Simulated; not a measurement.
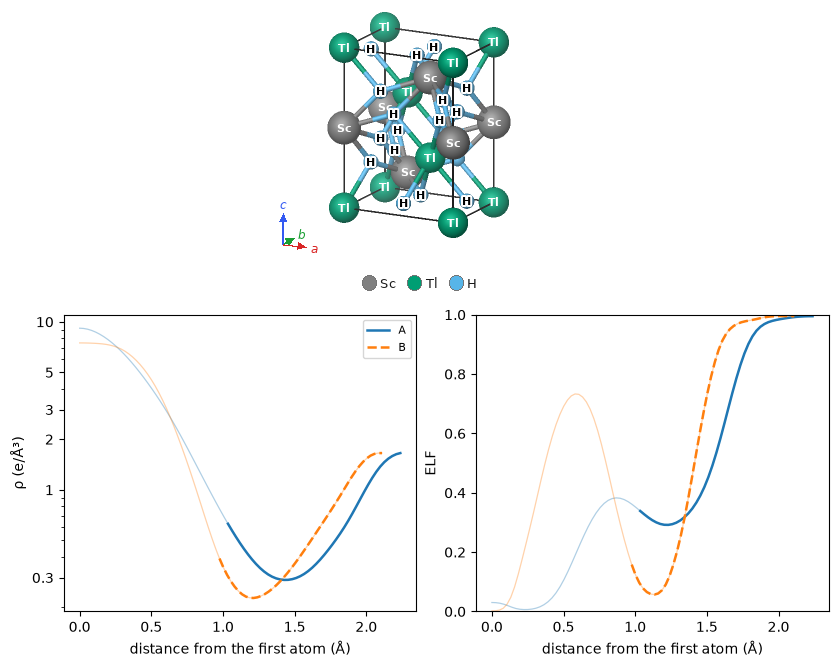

Figure 1: ScTlH₆. Valence electron density and ELF along straight lines between neighbouring atoms. Thin, pale parts lie inside the atomic spheres. The structure is drawn too.

Space group R-3m; a cell that goes back to a database of computed crystals (as listed there, or changed since), not necessarily the ambient phase; started from the LaAlH6-166 prototype, which need not be the ambient phase.

All numbers below come from an electronic-structure code, DFT, PBEsol, plane waves, PAW.

The density is the valence pseudo-density of a PAW calculation; it isn't the true density close to the nuclei.

### Which curve belongs to which contact (Sc–H and Tl–H)? The first atom named is at distance zero.

Curve A: Tl–H (2.24 Å): ρ is about 0.48 e/Å³ halfway; the ELF climbs to about 1 towards the hydrogen. Curve B: Sc–H (2.11 Å): ρ at the midpoint is about 0.29 e/Å³; the ELF climbs to about 1 towards the hydrogen.

Timing: the PBEsol relaxation behind this (8 atoms in its input) took 13 s of wall time on 4 threads of Arm Neoverse V2, with a peak memory of 0.44 GiB. The host was shared, and the program was a development build.
